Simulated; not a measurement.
## Single-point calculation, with input and output: C₄H₁₂N₂S₂W

- system: C₄H₁₂N₂S₂W (WS2(NMe2)2)
- method: RKS B2PLYP/def2-TZVP

The geometry was changed on purpose from one at this level: PBE-D4/def2-SVP.

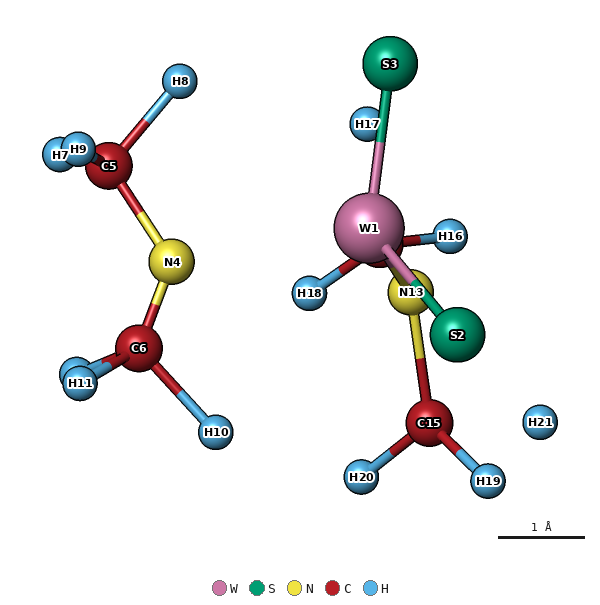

Figure 1. The input geometry (ball-and-stick view, seen at a tilt; atoms are numbered from 1 in the order of the input). Sticks mark near contacts.

Input file
```yaml
crystal:
  periodic: [false, false, false]
  atoms:
    - {symbol: W, position_ang: [1.312416, -0.040605, 0.740496]}
    - {symbol: S, position_ang: [1.201360, -0.110069, 2.896567]}
    - {symbol: S, position_ang: [3.038776, 0.115135, -0.146603]}
    - {symbol: N, position_ang: [0.066392, 1.915862, 0.145999]}
    - {symbol: C, position_ang: [0.566267, 2.456253, -1.020787]}
    - {symbol: C, position_ang: [-0.934351, 2.072299, 0.545946]}
    - {symbol: H, position_ang: [0.095059, 2.265458, -2.065278]}
    - {symbol: H, position_ang: [1.752730, 1.960039, -1.189549]}
    - {symbol: H, position_ang: [0.835383, 3.307785, -0.700821]}
    - {symbol: H, position_ang: [-1.322026, 1.270655, 1.543311]}
    - {symbol: H, position_ang: [-1.316744, 3.080602, 1.037837]}
    - {symbol: H, position_ang: [-1.813331, 1.980532, -0.279193]}
    - {symbol: N, position_ang: [0.420903, -1.524412, 0.299835]}
    - {symbol: C, position_ang: [0.266067, -2.079953, -1.176633]}
    - {symbol: C, position_ang: [-0.867004, -2.176294, 0.969573]}
    - {symbol: H, position_ang: [0.486647, -3.159165, -1.343820]}
    - {symbol: H, position_ang: [1.352724, -1.773218, -2.036928]}
    - {symbol: H, position_ang: [-0.791092, -1.967410, -1.707902]}
    - {symbol: H, position_ang: [-0.837140, -2.233800, 2.280305]}
    - {symbol: H, position_ang: [-1.977529, -2.124270, 0.444280]}
    - {symbol: H, position_ang: [-0.457287, -3.534838, 1.169046]}
basis:
  gaussian: {orbitals: def2-TZVP, final_grid: {core_spheres: 20, valence_spheres: 16, degree: 47}, point_charges: [{charge: 0.50, position_ang: [7.971, -0.440, -0.359]}]}
hamiltonian: {xc: {name: B2PLYP}, dispersion: d2}
```

Run as:
```bash
dft run in.yaml --threads 2 --pin off --events-out ev --progress --plain --max-ram 20480MiB --backend cuda --devices 0, --max-vram 18GiB
```

The program's output
```
Error: YAML parse error: error: line 27 column 47: hamiltonian.dispersion: `d2` is not `none`, `rvv10`, `d3bj`, `d3bjatm`, `d4` or a map `{method: …, s8: …, a1: …, a2_bohr: …}` (numbers without units, a2 in bohr) or `{method: …, functional: …}`
  --> <input>:27:47
   |
25 | basis:
26 |   gaussian: {orbitals: def2-TZVP, final_grid: {core_spheres: 20, valence_spheres: 16, degree: 47}, point_charge…
27 | hamiltonian: {xc: {name: B2PLYP}, dispersion: d2}
   |                                               ^ hamiltonian.dispersion: `d2` is not `none`, `rvv10`, `d3bj`, `d3bjatm`, `d4` or a map `{method: …, s8: …, a1: …, a2_bohr: …}` (numbers without units, a2 in bohr) or `{method: …, functional: …}`
```

Outcome

| quantity | value |
| --- | --- |
| outcome | refused by the program |
| hardware | 2 CPU threads and a GPU, shared host |

What went wrong

This input holds a deliberate fault: damping. The program refused the input: “YAML parse error: error: line 27 column 47: hamiltonian.dispersion: `d2` is not `none`, `rvv10`, `d3bj`, `d3bjatm`, `d4` or a map `{method: …, s8: …, a1: …, a2_bohr: …}` (numbers without units, a2 in bohr) or `{method: …, functional: …}` --> <input>:27:47 | 25 | basis: 26 | gaussian: {orbitals: def2-TZVP, final_grid: …”

Timing: the run behind this (21 atoms in its input) lasted 0.05 s of wall time on one NVIDIA H100 GPU, with 2 threads of AMD EPYC 7R13. The machine and GPU were shared with other jobs. The program was a development build.
